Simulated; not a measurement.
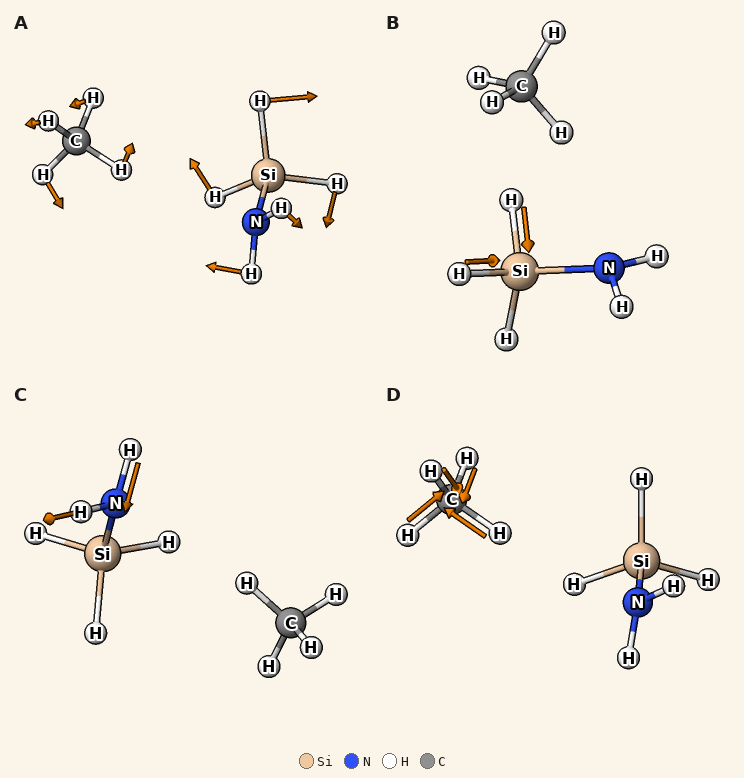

4 normal modes of one molecule or complex, as arrows. Harmonic vibrations computed with RKS PBE0-D4/def2-TZVP at a stationary point of the same level.

Match the panels to the wavenumbers 56 cm⁻¹, 2229 cm⁻¹, 3041 cm⁻¹, 3691 cm⁻¹.

A: 56 cm⁻¹
B: 2229 cm⁻¹, in-phase stretching of 2 Si–H bonds
C: 3691 cm⁻¹, out-of-phase stretching of 2 N–H bonds
D: 3041 cm⁻¹, in-phase stretching of 4 C–H bonds

Time and hardware: the PBE0-D4/def2-TZVP vibrational analysis behind this (12 atoms in its input) needed 69 s of wall time on 4 threads of Arm Neoverse V1. The host was shared, so the time is rough. The program was a development build.
